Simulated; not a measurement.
# C$_{2}$H$_{8}$AlF: molecular dynamics (part 1 of 5)

The run: molecular dynamics of C$_{2}$H$_{8}$AlF. Method and program: RKS PBE0/6-31G*.

It belongs to a series of runs on one base structure; here: dynamics from the highest image of the converged band. Figures and captions count atoms from 1; the log counts them from 0 in places.

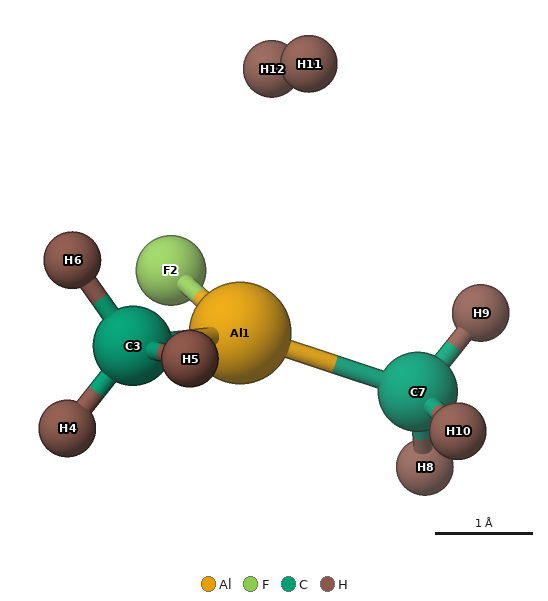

Figure 1. The structure as given in the input (ball-and-stick view, seen at a tilt; atoms are numbered from 1 in the order of the input). Sticks mark near contacts. Bond lengths as drawn: Al–C 1.95 Å, Al–F 1.67 Å, C–H 1.10 Å and H–H 0.75 Å.

### The input
```yaml
crystal:
  periodic: [false, false, false]
  atoms:
    - { symbol: Al, position_ang: [0.002315, -0.245578, -0.089298] }
    - { symbol: F, position_ang: [-0.002684, -0.594205, 1.542982] }
    - { symbol: C, position_ang: [1.751282, -0.112842, -0.949439] }
    - { symbol: H, position_ang: [2.164365, -1.111657, -1.143624] }
    - { symbol: H, position_ang: [1.706069, 0.41009, -1.911641] }
    - { symbol: H, position_ang: [2.476078, 0.408012, -0.312885] }
    - { symbol: C, position_ang: [-1.746261, -0.084576, -0.94585] }
    - { symbol: H, position_ang: [-2.31843, -1.016046, -0.849122] }
    - { symbol: H, position_ang: [-2.348046, 0.70016, -0.470564] }
    - { symbol: H, position_ang: [-1.673762, 0.150796, -2.013562] }
    - { symbol: H, position_ang: [0.073824, 2.524957, 0.867564] }
    - { symbol: H, position_ang: [0.06105, 2.05379, 1.445141] }
basis:
  gaussian: { orbitals: "6-31G*" }
hamiltonian:
  xc: pbe0
md:
  timestep: 0.5
  n_steps: 200
  ensemble: nve
  temperature: 300.0
  initial_velocities: maxwell_boltzmann
  seed: 11092
```

Hardware: 1 thread of Arm Neoverse V1, 24 GiB of memory available, shared host.

Launch command:
```bash
dft run input.yaml --threads 1 --pin off --max-ram 2048MiB --backend cpu --events-out ev --progress --plain --runs-dir out
```

### What the program printed
```
Engine: dft, aarch64-unknown-linux-gnu
Functional definition: PBE0
  parameter a = 0.25
  parameter kappa = 0.804
  parameter beta = 0.06672455060314922
  exchange = (1 - a)*pbe_x(kappa = kappa, mu = beta*pi^2/3) + a*exact_x
  correlation = pbe_c(beta = beta)
911 factors; integrals over basis functions are off by at most 4.1e-4 eV
mean field evaluation 1: about -11502.5073 eV, gradient 6.3e1 eV
mean field evaluation 2: about -11499.7156 eV, gradient 7.3e1 eV
mean field evaluation 4: about -11510.9364 eV, gradient 1.9e0 eV
mean field evaluation 8: about -11510.9495 eV, gradient 1.9e-2 eV
mean field -11510.94946307 eV, -423.0195903661 hartree, gradient 4.1e-5 eV, S^2 0.000000; 0 other end points of the search recorded, 0 dependent functions left out
the calculation of the forces begins
reference -11510.94949555 eV, -423.0195915598 hartree; 21, 21 occupied and 59, 59 virtual orbitals, 911 factors
md step     0: t =     0.00 fs  T =   300.0 K  F+E_penalty+E_count = -11510.94946307 eV  E_kin = 0.387780 eV  conserved = -11510.56168308 eV  (23 SCF iters)
these checks for a lower state are left out or cut short: starts, cluster_reference, orbital_swaps, neighbouring_geometries, increment
911 factors; integrals over basis functions are off by at most 4.2e-4 eV
mean field evaluation 16: about -11510.9366 eV, gradient 2.5e-3 eV
mean field -11510.94237455 eV, -423.0193298677 hartree, gradient 4.4e-5 eV, S^2 0.000000; 0 other end points of the search recorded, 0 dependent functions left out
the calculation of the forces begins
reference -11510.94240708 eV, -423.0193310631 hartree; 21, 21 occupied and 59, 59 virtual orbitals, 911 factors
md step     1: t =     0.50 fs  T =   294.6 K  F+E_penalty+E_count = -11510.94237455 eV  E_kin = 0.380778 eV  conserved = -11510.56159650 eV  (24 SCF iters)
[... from here on the SCF iterations and repeated set-up lines of each step are left out, up to the last step ...]
md step     2: t =     1.00 fs  T =   279.8 K  F+E_penalty+E_count = -11510.92291646 eV  E_kin = 0.361678 eV  conserved = -11510.56123830 eV  (24 SCF iters)
md step     3: t =     1.50 fs  T =   260.0 K  F+E_penalty+E_count = -11510.89682709 eV  E_kin = 0.336105 eV  conserved = -11510.56072175 eV  (24 SCF iters)
md step     4: t =     2.00 fs  T =   241.3 K  F+E_penalty+E_count = -11510.87216572 eV  E_kin = 0.311898 eV  conserved = -11510.56026736 eV  (23 SCF iters)
md step     5: t =     2.50 fs  T =   228.9 K  F+E_penalty+E_count = -11510.85594297 eV  E_kin = 0.295851 eV  conserved = -11510.56009190 eV  (22 SCF iters)
md step     6: t =     3.00 fs  T =   224.8 K  F+E_penalty+E_count = -11510.85087678 eV  E_kin = 0.290609 eV  conserved = -11510.56026818 eV  (22 SCF iters)
md step     7: t =     3.50 fs  T =   227.2 K  F+E_penalty+E_count = -11510.85429983 eV  E_kin = 0.293622 eV  conserved = -11510.56067756 eV  (23 SCF iters)
md step     8: t =     4.00 fs  T =   231.2 K  F+E_penalty+E_count = -11510.85989857 eV  E_kin = 0.298799 eV  conserved = -11510.56110001 eV  (25 SCF iters)
md step     9: t =     4.50 fs  T =   231.8 K  F+E_penalty+E_count = -11510.86101137 eV  E_kin = 0.299659 eV  conserved = -11510.56135249 eV  (24 SCF iters)
md step    10: t =     5.00 fs  T =   226.0 K  F+E_penalty+E_count = -11510.85346519 eV  E_kin = 0.292099 eV  conserved = -11510.56136616 eV  (25 SCF iters)
md step    11: t =     5.50 fs  T =   213.2 K  F+E_penalty+E_count = -11510.83674834 eV  E_kin = 0.275572 eV  conserved = -11510.56117656 eV  (25 SCF iters)
md step    12: t =     6.00 fs  T =   195.5 K  F+E_penalty+E_count = -11510.81357387 eV  E_kin = 0.252701 eV  conserved = -11510.56087255 eV  (25 SCF iters)
md step    13: t =     6.50 fs  T =   176.4 K  F+E_penalty+E_count = -11510.78855566 eV  E_kin = 0.228006 eV  conserved = -11510.56054988 eV  (22 SCF iters)
md step    14: t =     7.00 fs  T =   159.7 K  F+E_penalty+E_count = -11510.76670767 eV  E_kin = 0.206421 eV  conserved = -11510.56028642 eV  (21 SCF iters)
md step    15: t =     7.50 fs  T =   148.6 K  F+E_penalty+E_count = -11510.75217812 eV  E_kin = 0.192043 eV  conserved = -11510.56013562 eV  (21 SCF iters)
md step    16: t =     8.00 fs  T =   144.9 K  F+E_penalty+E_count = -11510.74736300 eV  E_kin = 0.187237 eV  conserved = -11510.56012630 eV  (21 SCF iters)
md step    17: t =     8.50 fs  T =   148.7 K  F+E_penalty+E_count = -11510.75242213 eV  E_kin = 0.192159 eV  conserved = -11510.56026325 eV  (21 SCF iters)
md step    18: t =     9.00 fs  T =   158.3 K  F+E_penalty+E_count = -11510.76520288 eV  E_kin = 0.204678 eV  conserved = -11510.56052480 eV  (23 SCF iters)
md step    19: t =     9.50 fs  T =   170.8 K  F+E_penalty+E_count = -11510.78160582 eV  E_kin = 0.220746 eV  conserved = -11510.56085984 eV  (24 SCF iters)
md step    20: t =    10.00 fs  T =   182.0 K  F+E_penalty+E_count = -11510.79643086 eV  E_kin = 0.235244 eV  conserved = -11510.56118713 eV  (25 SCF iters)
md step    21: t =    10.50 fs  T =   188.2 K  F+E_penalty+E_count = -11510.80468897 eV  E_kin = 0.243285 eV  conserved = -11510.56140423 eV  (25 SCF iters)
md step    22: t =    11.00 fs  T =   187.1 K  F+E_penalty+E_count = -11510.80320657 eV  E_kin = 0.241792 eV  conserved = -11510.56141505 eV  (25 SCF iters)
md step    23: t =    11.50 fs  T =   178.6 K  F+E_penalty+E_count = -11510.79207386 eV  E_kin = 0.230897 eV  conserved = -11510.56117639 eV  (25 SCF iters)
md step    24: t =    12.00 fs  T =   165.9 K  F+E_penalty+E_count = -11510.77520894 eV  E_kin = 0.214459 eV  conserved = -11510.56075022 eV  (25 SCF iters)
md step    25: t =    12.50 fs  T =   154.0 K  F+E_penalty+E_count = -11510.75931287 eV  E_kin = 0.199002 eV  conserved = -11510.56031092 eV  (23 SCF iters)
md step    26: t =    13.00 fs  T =   147.8 K  F+E_penalty+E_count = -11510.75117112 eV  E_kin = 0.191099 eV  conserved = -11510.56007201 eV  (22 SCF iters)
md step    27: t =    13.50 fs  T =   150.3 K  F+E_penalty+E_count = -11510.75444394 eV  E_kin = 0.194288 eV  conserved = -11510.56015632 eV  (21 SCF iters)
md step    28: t =    14.00 fs  T =   160.4 K  F+E_penalty+E_count = -11510.76783844 eV  E_kin = 0.207325 eV  conserved = -11510.56051317 eV  (21 SCF iters)
md step    29: t =    14.50 fs  T =   174.0 K  F+E_penalty+E_count = -11510.78585481 eV  E_kin = 0.224898 eV  conserved = -11510.56095708 eV  (24 SCF iters)
md step    30: t =    15.00 fs  T =   185.9 K  F+E_penalty+E_count = -11510.80155370 eV  E_kin = 0.240262 eV  conserved = -11510.56129137 eV  (24 SCF iters)
md step    31: t =    15.50 fs  T =   192.0 K  F+E_penalty+E_count = -11510.80957544 eV  E_kin = 0.248171 eV  conserved = -11510.56140486 eV  (24 SCF iters)
md step    32: t =    16.00 fs  T =   190.8 K  F+E_penalty+E_count = -11510.80792080 eV  E_kin = 0.246626 eV  conserved = -11510.56129498 eV  (24 SCF iters)
md step    33: t =    16.50 fs  T =   183.4 K  F+E_penalty+E_count = -11510.79809265 eV  E_kin = 0.237061 eV  conserved = -11510.56103163 eV  (24 SCF iters)
md step    34: t =    17.00 fs  T =   172.8 K  F+E_penalty+E_count = -11510.78407493 eV  E_kin = 0.223365 eV  conserved = -11510.56071039 eV  (25 SCF iters)
md step    35: t =    17.50 fs  T =   162.8 K  F+E_penalty+E_count = -11510.77085165 eV  E_kin = 0.210432 eV  conserved = -11510.56041958 eV  (22 SCF iters)
md step    36: t =    18.00 fs  T =   156.9 K  F+E_penalty+E_count = -11510.76299638 eV  E_kin = 0.202773 eV  conserved = -11510.56022375 eV  (21 SCF iters)
md step    37: t =    18.50 fs  T =   157.4 K  F+E_penalty+E_count = -11510.76361365 eV  E_kin = 0.203455 eV  conserved = -11510.56015910 eV  (21 SCF iters)
md step    38: t =    19.00 fs  T =   165.2 K  F+E_penalty+E_count = -11510.77373214 eV  E_kin = 0.213498 eV  conserved = -11510.56023444 eV  (21 SCF iters)
md step    39: t =    19.50 fs  T =   179.3 K  F+E_penalty+E_count = -11510.79215133 eV  E_kin = 0.231717 eV  conserved = -11510.56043405 eV  (21 SCF iters)
md step    40: t =    20.00 fs  T =   197.3 K  F+E_penalty+E_count = -11510.81569797 eV  E_kin = 0.254977 eV  conserved = -11510.56072120 eV  (25 SCF iters)
md step    41: t =    20.50 fs  T =   215.7 K  F+E_penalty+E_count = -11510.83983799 eV  E_kin = 0.278799 eV  conserved = -11510.56103929 eV  (24 SCF iters)
md step    42: t =    21.00 fs  T =   230.8 K  F+E_penalty+E_count = -11510.85961050 eV  E_kin = 0.298298 eV  conserved = -11510.56131283 eV  (25 SCF iters)
md step    43: t =    21.50 fs  T =   239.4 K  F+E_penalty+E_count = -11510.87084429 eV  E_kin = 0.309390 eV  conserved = -11510.56145469 eV  (24 SCF iters)
md step    44: t =    22.00 fs  T =   239.9 K  F+E_penalty+E_count = -11510.87150961 eV  E_kin = 0.310118 eV  conserved = -11510.56139112 eV  (24 SCF iters)
md step    45: t =    22.50 fs  T =   233.4 K  F+E_penalty+E_count = -11510.86280022 eV  E_kin = 0.301694 eV  conserved = -11510.56110655 eV  (24 SCF iters)
md step    46: t =    23.00 fs  T =   223.3 K  F+E_penalty+E_count = -11510.84927372 eV  E_kin = 0.288587 eV  conserved = -11510.56068670 eV  (24 SCF iters)
md step    47: t =    23.50 fs  T =   214.4 K  F+E_penalty+E_count = -11510.83745892 eV  E_kin = 0.277147 eV  conserved = -11510.56031218 eV  (25 SCF iters)
md step    48: t =    24.00 fs  T =   211.1 K  F+E_penalty+E_count = -11510.83309428 eV  E_kin = 0.272922 eV  conserved = -11510.56017273 eV  (23 SCF iters)
md step    49: t =    24.50 fs  T =   215.0 K  F+E_penalty+E_count = -11510.83829539 eV  E_kin = 0.277950 eV  conserved = -11510.56034520 eV  (22 SCF iters)
md step    50: t =    25.00 fs  T =   224.1 K  F+E_penalty+E_count = -11510.85041954 eV  E_kin = 0.289682 eV  conserved = -11510.56073765 eV  (25 SCF iters)
md step    51: t =    25.50 fs  T =   233.8 K  F+E_penalty+E_count = -11510.86342582 eV  E_kin = 0.302272 eV  conserved = -11510.56115335 eV  (25 SCF iters)
md step    52: t =    26.00 fs  T =   239.4 K  F+E_penalty+E_count = -11510.87082006 eV  E_kin = 0.309407 eV  conserved = -11510.56141344 eV  (24 SCF iters)
md step    53: t =    26.50 fs  T =   237.5 K  F+E_penalty+E_count = -11510.86840061 eV  E_kin = 0.306962 eV  conserved = -11510.56143906 eV  (25 SCF iters)
md step    54: t =    27.00 fs  T =   227.7 K  F+E_penalty+E_count = -11510.85555597 eV  E_kin = 0.294302 eV  conserved = -11510.56125417 eV  (26 SCF iters)
md step    55: t =    27.50 fs  T =   212.0 K  F+E_penalty+E_count = -11510.83498508 eV  E_kin = 0.274041 eV  conserved = -11510.56094451 eV  (25 SCF iters)
md step    56: t =    28.00 fs  T =   194.0 K  F+E_penalty+E_count = -11510.81142211 eV  E_kin = 0.250811 eV  conserved = -11510.56061119 eV  (25 SCF iters)
md step    57: t =    28.50 fs  T =   177.7 K  F+E_penalty+E_count = -11510.79006061 eV  E_kin = 0.229720 eV  conserved = -11510.56034068 eV  (23 SCF iters)
md step    58: t =    29.00 fs  T =   166.3 K  F+E_penalty+E_count = -11510.77516406 eV  E_kin = 0.214973 eV  conserved = -11510.56019107 eV  (23 SCF iters)
md step    59: t =    29.50 fs  T =   161.6 K  F+E_penalty+E_count = -11510.76911443 eV  E_kin = 0.208927 eV  conserved = -11510.56018776 eV  (21 SCF iters)
md step    60: t =    30.00 fs  T =   163.7 K  F+E_penalty+E_count = -11510.77198407 eV  E_kin = 0.211658 eV  conserved = -11510.56032598 eV  (21 SCF iters)
md step    61: t =    30.50 fs  T =   171.0 K  F+E_penalty+E_count = -11510.78160794 eV  E_kin = 0.221033 eV  conserved = -11510.56057482 eV  (21 SCF iters)
md step    62: t =    31.00 fs  T =   180.4 K  F+E_penalty+E_count = -11510.79409207 eV  E_kin = 0.233211 eV  conserved = -11510.56088097 eV  (24 SCF iters)
md step    63: t =    31.50 fs  T =   188.4 K  F+E_penalty+E_count = -11510.80469958 eV  E_kin = 0.243531 eV  conserved = -11510.56116896 eV  (25 SCF iters)
md step    64: t =    32.00 fs  T =   191.6 K  F+E_penalty+E_count = -11510.80907285 eV  E_kin = 0.247725 eV  conserved = -11510.56134809 eV  (25 SCF iters)
md step    65: t =    32.50 fs  T =   188.2 K  F+E_penalty+E_count = -11510.80466216 eV  E_kin = 0.243329 eV  conserved = -11510.56133315 eV  (25 SCF iters)
md step    66: t =    33.00 fs  T =   178.6 K  F+E_penalty+E_count = -11510.79199894 eV  E_kin = 0.230911 eV  conserved = -11510.56108782 eV  (25 SCF iters)
md step    67: t =    33.50 fs  T =   165.9 K  F+E_penalty+E_count = -11510.77514593 eV  E_kin = 0.214470 eV  conserved = -11510.56067586 eV  (25 SCF iters)
md step    68: t =    34.00 fs  T =   155.0 K  F+E_penalty+E_count = -11510.76061833 eV  E_kin = 0.200350 eV  conserved = -11510.56026857 eV  (23 SCF iters)
md step    69: t =    34.50 fs  T =   150.6 K  F+E_penalty+E_count = -11510.75472560 eV  E_kin = 0.194654 eV  conserved = -11510.56007167 eV  (22 SCF iters)
md step    70: t =    35.00 fs  T =   154.9 K  F+E_penalty+E_count = -11510.76047922 eV  E_kin = 0.200284 eV  conserved = -11510.56019529 eV  (23 SCF iters)
md step    71: t =    35.50 fs  T =   166.6 K  F+E_penalty+E_count = -11510.77596267 eV  E_kin = 0.215389 eV  conserved = -11510.56057392 eV  (21 SCF iters)
md step    72: t =    36.00 fs  T =   181.3 K  F+E_penalty+E_count = -11510.79530250 eV  E_kin = 0.234288 eV  conserved = -11510.56101489 eV  (21 SCF iters)
md step    73: t =    36.50 fs  T =   193.6 K  F+E_penalty+E_count = -11510.81155719 eV  E_kin = 0.250232 eV  conserved = -11510.56132529 eV  (25 SCF iters)
md step    74: t =    37.00 fs  T =   199.8 K  F+E_penalty+E_count = -11510.81967608 eV  E_kin = 0.258267 eV  conserved = -11510.56140889 eV  (25 SCF iters)
md step    75: t =    37.50 fs  T =   198.7 K  F+E_penalty+E_count = -11510.81806510 eV  E_kin = 0.256786 eV  conserved = -11510.56127886 eV  (25 SCF iters)
md step    76: t =    38.00 fs  T =   191.5 K  F+E_penalty+E_count = -11510.80849227 eV  E_kin = 0.247477 eV  conserved = -11510.56101522 eV  (25 SCF iters)
md step    77: t =    38.50 fs  T =   181.2 K  F+E_penalty+E_count = -11510.79491587 eV  E_kin = 0.234201 eV  conserved = -11510.56071485 eV  (25 SCF iters)
md step    78: t =    39.00 fs  T =   171.4 K  F+E_penalty+E_count = -11510.78198022 eV  E_kin = 0.221520 eV  conserved = -11510.56046040 eV  (24 SCF iters)
md step    79: t =    39.50 fs  T =   165.1 K  F+E_penalty+E_count = -11510.77368586 eV  E_kin = 0.213378 eV  conserved = -11510.56030755 eV  (22 SCF iters)
md step    80: t =    40.00 fs  T =   164.2 K  F+E_penalty+E_count = -11510.77246711 eV  E_kin = 0.212184 eV  conserved = -11510.56028351 eV  (23 SCF iters)
md step    81: t =    40.50 fs  T =   168.9 K  F+E_penalty+E_count = -11510.77873109 eV  E_kin = 0.218343 eV  conserved = -11510.56038796 eV  (22 SCF iters)
md step    82: t =    41.00 fs  T =   178.1 K  F+E_penalty+E_count = -11510.79084411 eV  E_kin = 0.230247 eV  conserved = -11510.56059722 eV  (22 SCF iters)
md step    83: t =    41.50 fs  T =   189.3 K  F+E_penalty+E_count = -11510.80552070 eV  E_kin = 0.244655 eV  conserved = -11510.56086594 eV  (24 SCF iters)
md step    84: t =    42.00 fs  T =   199.2 K  F+E_penalty+E_count = -11510.81857266 eV  E_kin = 0.257443 eV  conserved = -11510.56113016 eV  (25 SCF iters)
md step    85: t =    42.50 fs  T =   204.7 K  F+E_penalty+E_count = -11510.82595292 eV  E_kin = 0.264640 eV  conserved = -11510.56131340 eV  (24 SCF iters)
md step    86: t =    43.00 fs  T =   204.0 K  F+E_penalty+E_count = -11510.82496876 eV  E_kin = 0.263626 eV  conserved = -11510.56134244 eV  (24 SCF iters)
md step    87: t =    43.50 fs  T =   196.7 K  F+E_penalty+E_count = -11510.81539927 eV  E_kin = 0.254223 eV  conserved = -11510.56117601 eV  (24 SCF iters)
md step    88: t =    44.00 fs  T =   185.1 K  F+E_penalty+E_count = -11510.80006191 eV  E_kin = 0.239220 eV  conserved = -11510.56084223 eV  (24 SCF iters)
md step    89: t =    44.50 fs  T =   173.2 K  F+E_penalty+E_count = -11510.78428726 eV  E_kin = 0.223829 eV  conserved = -11510.56045815 eV  (23 SCF iters)
md step    90: t =    45.00 fs  T =   165.5 K  F+E_penalty+E_count = -11510.77406891 eV  E_kin = 0.213874 eV  conserved = -11510.56019499 eV  (22 SCF iters)
md step    91: t =    45.50 fs  T =   165.0 K  F+E_penalty+E_count = -11510.77346015 eV  E_kin = 0.213274 eV  conserved = -11510.56018614 eV  (21 SCF iters)
md step    92: t =    46.00 fs  T =   171.9 K  F+E_penalty+E_count = -11510.78259032 eV  E_kin = 0.222154 eV  conserved = -11510.56043662 eV  (22 SCF iters)
md step    93: t =    46.50 fs  T =   183.2 K  F+E_penalty+E_count = -11510.79759508 eV  E_kin = 0.236778 eV  conserved = -11510.56081746 eV  (22 SCF iters)
md step    94: t =    47.00 fs  T =   194.5 K  F+E_penalty+E_count = -11510.81254432 eV  E_kin = 0.251394 eV  conserved = -11510.56115063 eV  (24 SCF iters)
md step    95: t =    47.50 fs  T =   201.8 K  F+E_penalty+E_count = -11510.82213894 eV  E_kin = 0.260828 eV  conserved = -11510.56131049 eV  (25 SCF iters)
md step    96: t =    48.00 fs  T =   203.0 K  F+E_penalty+E_count = -11510.82367771 eV  E_kin = 0.262409 eV  conserved = -11510.56126904 eV  (24 SCF iters)
md step    97: t =    48.50 fs  T =   198.4 K  F+E_penalty+E_count = -11510.81757766 eV  E_kin = 0.256502 eV  conserved = -11510.56107605 eV  (24 SCF iters)
md step    98: t =    49.00 fs  T =   190.2 K  F+E_penalty+E_count = -11510.80667658 eV  E_kin = 0.245861 eV  conserved = -11510.56081531 eV  (25 SCF iters)
md step    99: t =    49.50 fs  T =   181.3 K  F+E_penalty+E_count = -11510.79496724 eV  E_kin = 0.234401 eV  conserved = -11510.56056624 eV  (22 SCF iters)
md step   100: t =    50.00 fs  T =   174.8 K  F+E_penalty+E_count = -11510.78634057 eV  E_kin = 0.225954 eV  conserved = -11510.56038673 eV  (22 SCF iters)
md step   101: t =    50.50 fs  T =   172.8 K  F+E_penalty+E_count = -11510.78363382 eV  E_kin = 0.223323 eV  conserved = -11510.56031114 eV  (23 SCF iters)
md step   102: t =    51.00 fs  T =   176.2 K  F+E_penalty+E_count = -11510.78805746 eV  E_kin = 0.227706 eV  conserved = -11510.56035107 eV  (22 SCF iters)
md step   103: t =    51.50 fs  T =   184.5 K  F+E_penalty+E_count = -11510.79898975 eV  E_kin = 0.238492 eV  conserved = -11510.56049805 eV  (22 SCF iters)
md step   104: t =    52.00 fs  T =   196.0 K  F+E_penalty+E_count = -11510.81411221 eV  E_kin = 0.253388 eV  conserved = -11510.56072420 eV  (24 SCF iters)
md step   105: t =    52.50 fs  T =   208.0 K  F+E_penalty+E_count = -11510.82987207 eV  E_kin = 0.268889 eV  conserved = -11510.56098306 eV  (24 SCF iters)
md step   106: t =    53.00 fs  T =   217.4 K  F+E_penalty+E_count = -11510.84224901 eV  E_kin = 0.281037 eV  conserved = -11510.56121207 eV  (25 SCF iters)
md step   107: t =    53.50 fs  T =   221.6 K  F+E_penalty+E_count = -11510.84776714 eV  E_kin = 0.286427 eV  conserved = -11510.56134027 eV  (25 SCF iters)
md step   108: t =    54.00 fs  T =   219.2 K  F+E_penalty+E_count = -11510.84460645 eV  E_kin = 0.283300 eV  conserved = -11510.56130658 eV  (25 SCF iters)
md step   109: t =    54.50 fs  T =   210.7 K  F+E_penalty+E_count = -11510.83350693 eV  E_kin = 0.272414 eV  conserved = -11510.56109258 eV  (25 SCF iters)
```

Run time: the PBE0/6-31G* dynamics run behind this (12 atoms in its input) took 11 min of wall time on one thread of Arm Neoverse V1. The machine was shared, so the time is rough. The program was a development build.
